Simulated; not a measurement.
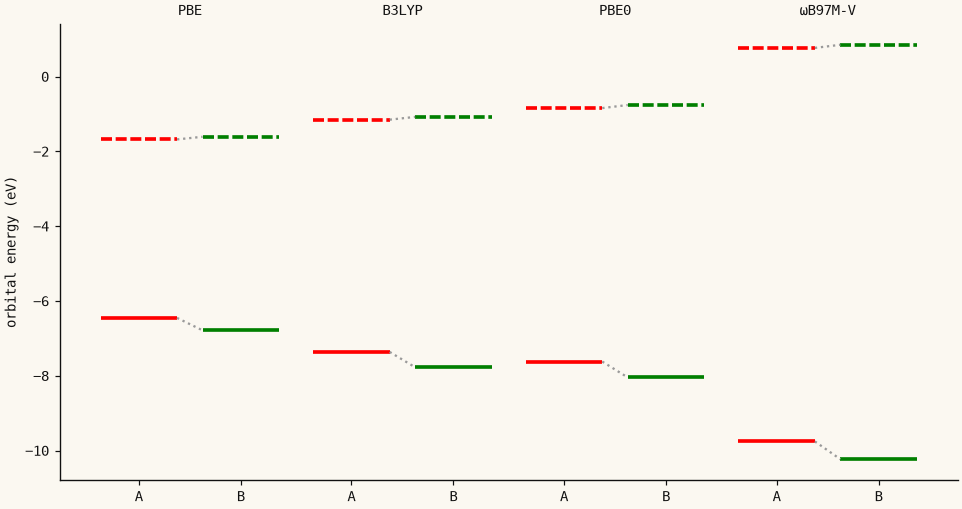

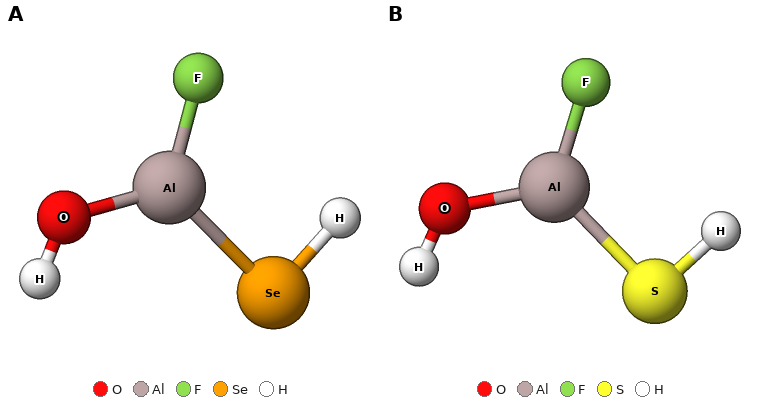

One change: A, AlH₂SeOF (SMILES [OH][Al]([F])[SeH]), becomes B, AlH₂SOF (SMILES [OH][Al]([F])[SH]). SeH on Al is replaced by SH. HOMO (solid) and LUMO (dashed) computed in def2-TZVPP at PBE0-D4/def2-TZVP geometries, both minima by their frequencies, gas phase. Empty levels above zero depend strongly on the basis.

**What does the change do to HOMO and LUMO?**

PBE: the HOMO falls by 0.33 eV, the LUMO rises by 0.07 eV, and the separation goes from 4.77 to 5.18 eV. B3LYP: the HOMO falls by 0.41 eV, the LUMO rises by 0.07 eV, and the separation goes from 6.21 to 6.69 eV. PBE0: the HOMO falls by 0.43 eV, the LUMO rises by 0.08 eV, and the separation goes from 6.78 to 7.29 eV. ωB97M-V: the HOMO falls by 0.48 eV, the LUMO rises by 0.08 eV, and the separation goes from 10.52 to 11.08 eV.

**Do the functionals agree on the effect?**

They agree on the direction for both levels; the HOMO shift lies between −0.48 and −0.33 eV and the LUMO shift between 0.07 and 0.08 eV, while the separations themselves differ by up to 5.9 eV between functionals.
